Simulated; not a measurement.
**Frequency calculation of P4**

The run: frequency calculation of P4. Method and program: MP2/pcseg-1, RHF.

The geometry was optimised with MP2/pcseg-1.

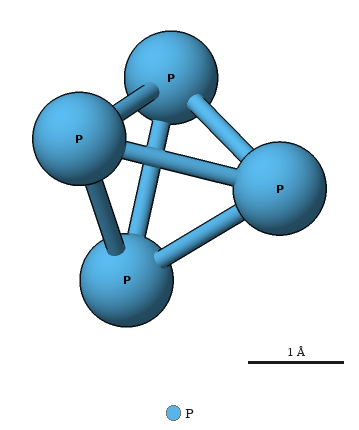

**Figure 1.** The structure (ball-and-stick view, seen at a tilt).

### Input file
```yaml
crystal:
  periodic: [false, false, false]
  atoms:
    - {symbol: P, position_ang: [-0.702417, -0.081178, 1.130705]}
    - {symbol: P, position_ang: [1.343480, 0.025365, 0.308752]}
    - {symbol: P, position_ang: [-0.236139, -1.047915, -0.798110]}
    - {symbol: P, position_ang: [-0.292145, 1.153913, -0.652159]}
basis:
  gaussian:
    orbitals: pcseg-1.json
correlation:
  method: mp2
phonons:
  temperatures:
    t_min: 100
    t_max: 600
    t_step: 100
```

Machine: 1 thread of Arm Neoverse V1, 24 GiB of memory available, shared host.

Run as:
```bash
dft run input.yaml --threads 1 --pin off --max-ram 2610MiB --events-out events.jsonl --progress --plain --runs-dir runs
```

### The program's output
```
Functional definition: HF
  name "HF"
  exchange = exact_x
  correlation = 0
these checks for a lower state are left out or cut short: cluster_reference
730 factors; integrals over basis functions are off by at most 1.2e-4 eV
mean field evaluation 1: about -37083.6808 eV, gradient 8.7e0 eV
mean field evaluation 2: about -37084.4957 eV, gradient 1.1e1 eV
mean field evaluation 4: about -37085.2227 eV, gradient 2.0e0 eV
mean field evaluation 8: about -37085.2726 eV, gradient 7.3e-2 eV
mean field -37085.27273227 eV, -1362.8586356102 hartree, gradient 4.4e-6 eV, S^2 0.000000; 0 other end points of the search recorded, 0 dependent functions left out
20 core orbitals not correlated: weight in the atoms' cores, before any rotation towards them, 1.000 or more for the frozen orbitals, at most 0.000 for the correlated occupied ones
reference -37085.27273227 eV, -1362.8586356102 hartree; 10, 10 occupied and 42, 42 virtual orbitals, 730 factors
second order -12.03309922 eV of doubles, -0.00000000 eV of singles
the calculation of the forces begins
mean field evaluation 16: about -37085.2727 eV, gradient 4.4e-6 eV
these checks for a lower state are left out or cut short: starts, cluster_reference, orbital_swaps, neighbouring_geometries, increment
730 factors; integrals over basis functions are off by at most 1.2e-4 eV
mean field -37085.27403175 eV, -1362.8586833652 hartree, gradient 2.6e-6 eV, S^2 0.000000; 0 other end points of the search recorded, 0 dependent functions left out
[... from here on the field's lines of each further geometry are left out, up to the last ...]
20 core orbitals not correlated: weight in the atoms' cores, before any rotation towards them, 1.000 or more for the frozen orbitals, at most 0.000 for the correlated occupied ones
reference -37085.27388384 eV, -1362.8586779297 hartree; 10, 10 occupied and 42, 42 virtual orbitals, 730 factors
second order -12.03190915 eV of doubles, -0.00000000 eV of singles
the calculation of the forces begins
these checks for a lower state are left out or cut short: starts, cluster_reference, orbital_swaps, neighbouring_geometries, increment
730 factors; integrals over basis functions are off by at most 1.2e-4 eV
mean field evaluation 320: about -37085.2715 eV, gradient 9.2e-2 eV
mean field -37085.27150566 eV, -1362.8585905332 hartree, gradient 2.6e-6 eV, S^2 0.000000; 0 other end points of the search recorded, 0 dependent functions left out
20 core orbitals not correlated: weight in the atoms' cores, before any rotation towards them, 1.000 or more for the frozen orbitals, at most 0.000 for the correlated occupied ones
reference -37085.27150566 eV, -1362.8585905332 hartree; 10, 10 occupied and 42, 42 virtual orbitals, 730 factors
second order -12.03429733 eV of doubles, -0.00000000 eV of singles
the calculation of the forces begins
Total energy: -37097.30583149 eV, -1363.3008438503 hartree
Atom 0 at    -0.702417    -0.081178     1.130705 Å, force    -0.001127    -0.000127     0.002814 eV/Å
Atom 1 at     1.343480     0.025365     0.308752 Å, force     0.003156    -0.000073     0.001493 eV/Å
Atom 2 at    -0.236139    -1.047915    -0.798110 Å, force    -0.000890    -0.002592    -0.002381 eV/Å
Atom 3 at    -0.292145     1.153913    -0.652159 Å, force    -0.001140     0.002792    -0.001926 eV/Å
Dipole moment:     0.000001    -0.000000    -0.000004 e Å
Vibrations: 361.26 361.30 466.63 466.69 466.70 625.10 cm⁻¹, zero-point energy 0.170334 eV
Checks for a lower state left out: cluster_reference
```

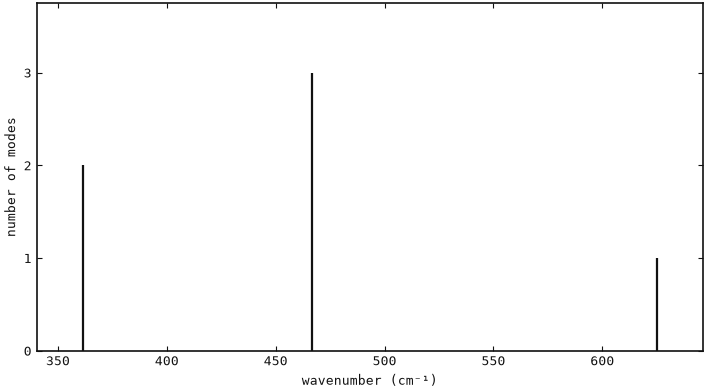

**Figure 2.** Harmonic vibrational wavenumbers from the force constants; neighbouring modes closer than 3 cm⁻¹ are counted in one stick. 6 modes from 361 to 625 cm⁻¹, none imaginary.

### Key numbers

```tsv
quantity	value
outcome	converged
total energy	−1363.300844 hartree
SCF energy	−1362.858636 hartree
MP2 energy	−1363.300844 hartree
correlation energy	−0.442208 hartree
basis functions	72
largest force	0.004 eV/Å
SCF solution under orbital rotations	stable
zero-point energy	0.006260 hartree
wavenumbers, lowest and highest	361 and 625 cm⁻¹
wall time	50 s
peak memory	0.15 GiB
```
